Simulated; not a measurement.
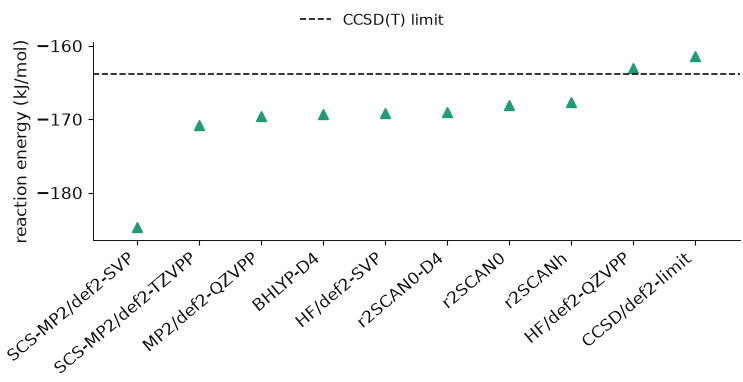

Electronic reaction energy of ZnBSiH₄F ([F][Zn][BH][SiH3]) + CH₅N (CN) → CH₈BNSi (CNB[SiH3]) + ZnHF ([F][ZnH]) (SMILES in brackets) at several levels (functionals in def2-TZVPP unless a basis is named), isolated molecules at PBE0-D4 triple-zeta geometries, minima by their frequencies, no zero-point or thermal terms. The line is frozen-core CCSD(T) at the basis limit (MP2 extrapolated from triple and quadruple zeta, plus CCSD(T) less MP2 in a smaller set). Choice of cores on heavy atoms: Zn/Cu 3s3p. No dispersion term is added to r2SCAN0 and r2SCANh. The distance of SCS-MP2/def2-SVP, SCS-MP2/def2-TZVPP, MP2/def2-QZVPP and HF/def2-SVP to the limit includes basis error. The limit lies 5.6 kJ/mol from CCSD(T)/def2-TZVPP, so the line itself is uncertain by a part of that.

> What do zero-point energy and temperature add?

Zero-point change −2.5 kJ/mol; at 298.15 K and 1 bar the CCSD(T) limit plus thermal terms gives an enthalpy of reaction of −168.4 and a free energy of −158.6 kJ/mol (harmonic PBE0-D4 modes, ideal gas).

> Give the values.

| level | kJ/mol | less CCSD(T) limit |
| --- | --- | --- |
| SCS-MP2/def2-SVP | −184.6 | −20.8 |
| SCS-MP2/def2-TZVPP | −170.8 | −7.0 |
| MP2/def2-QZVPP | −169.5 | −5.7 |
| BHLYP-D4 | −169.3 | −5.5 |
| HF/def2-SVP | −169.1 | −5.3 |
| r2SCAN0-D4 | −169.0 | −5.2 |
| r2SCAN0 | −168.1 | −4.3 |
| r2SCANh | −167.7 | −3.9 |
| HF/def2-QZVPP | −163.0 | 0.8 |
| CCSD/def2-limit | −161.4 | 2.4 |
| CCSD(T) limit | −163.8 | 0.0 |

Caveats: no scalar relativity up to krypton; one conformer of each flexible molecule.
